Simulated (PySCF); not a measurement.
**C3H7ClOSi (SMILES C/C=C(/Cl)O[SiH3]): density, localisation and related maps**

```xyz
13

C    -2.1071   -0.0013    0.8889
C    -1.3614   -0.2736   -0.3771
C    -0.0404   -0.1947   -0.4733
Cl    0.7440   -0.5326   -1.9923
O     0.7754    0.1304    0.5187
Si    2.4106    0.2726    0.5677
H    -1.4175    0.2628    1.6850
H    -2.8117    0.8163    0.7417
H    -2.6750   -0.8821    1.1865
H    -1.9355   -0.5474   -1.2473
H     2.5211    0.6485    1.9676
H     3.0378   -1.0063    0.2427
H     2.8552    1.3079   -0.3624
```

Geometry: GFN2-xTB.

Method: PySCF 2.14.0, PBE0/pcSseg-1, SCF density, gas phase, non-relativistic.

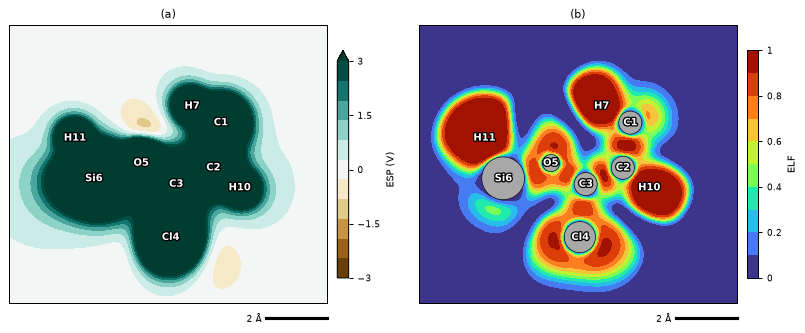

Figure 1. (a) molecular electrostatic potential; (b) ELF on the plane of atoms O5, Si6 and H11. Grey discs cover the atomic cores in the ELF map.

What do the fields say about this system?

Answer.
- Atoms in the plane: C, Cl, O, Si and H.
- C–O (1.32 Å): the ELF peaks at about 0.90 between the atoms (a shared but strongly polarised pair).
- C–C (1.33 Å): the ELF peaks at about 0.95 between the atoms; a short, multiple covalent bond.
- Si–O (1.64 Å): the ELF peaks at about 0.90 between the atoms (a shared but strongly polarised pair).
- C–Cl (1.74 Å): the ELF peaks at about 0.90 between the atoms: a shared electron pair.
- C–H (1.08 Å): the ELF climbs to about 1 towards the hydrogen, as it does in any bond to H; a covalent bond by its length.
- The ELF also peaks beside Cl4 and O5, away from the bonds: lone-pair regions.
- In this plane, outside the dense part of the molecule, the potential is most negative (−0.9 V) near O5.

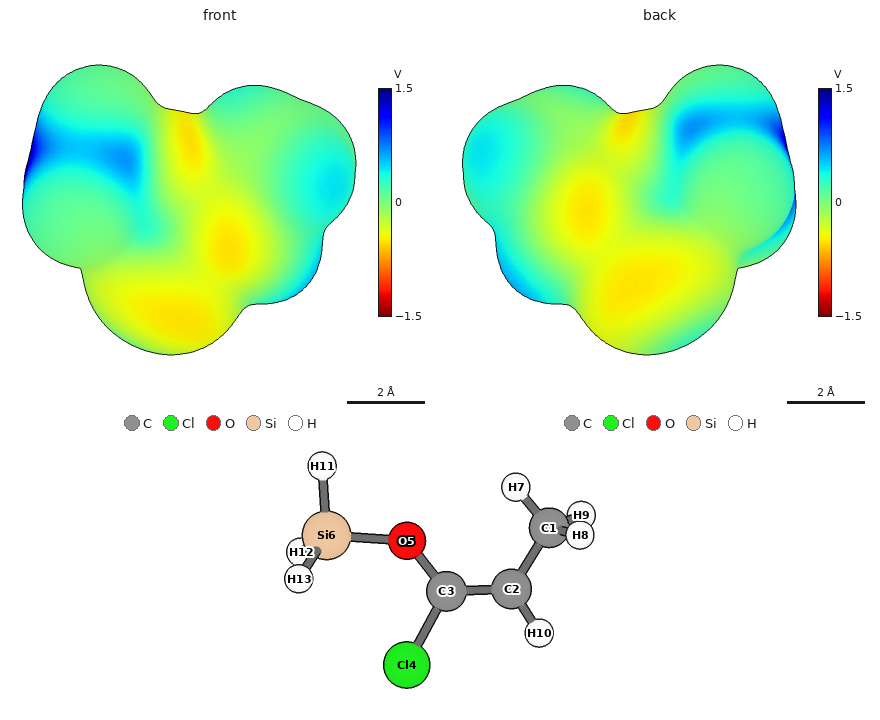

Figure 2. The electrostatic potential painted on the density surface at 0.001 e/bohr³, seen from the front and from behind; red is negative and blue positive. The bare structure is drawn below in the same view.

Which sites attract a positive test charge, and which a negative one?

Answer. A positive charge is drawn to the negative regions and a negative charge to the positive ones. The most negative region (about −0.5 V, or −12 kcal/mol for a unit charge) lies over C2, C3, Cl4 and O5, the most positive (about +1.4 V, or +32 kcal/mol for a unit charge) over Si6. Cl4 shows a σ-hole: about +0.2 V at the tip opposite its bond, against about −0.4 V, or −9 kcal/mol for a unit charge on its flanks.

How polar is the molecule by this calculation?

Answer. Its dipole moment is 0.85 D.

The PBE0/pcSseg-1 NMR shielding run behind this (13 atoms in its input) took 51 s of wall time on one thread of Intel Xeon at 2.7 GHz, with a peak memory of 0.71 GiB. The host was shared with other jobs.
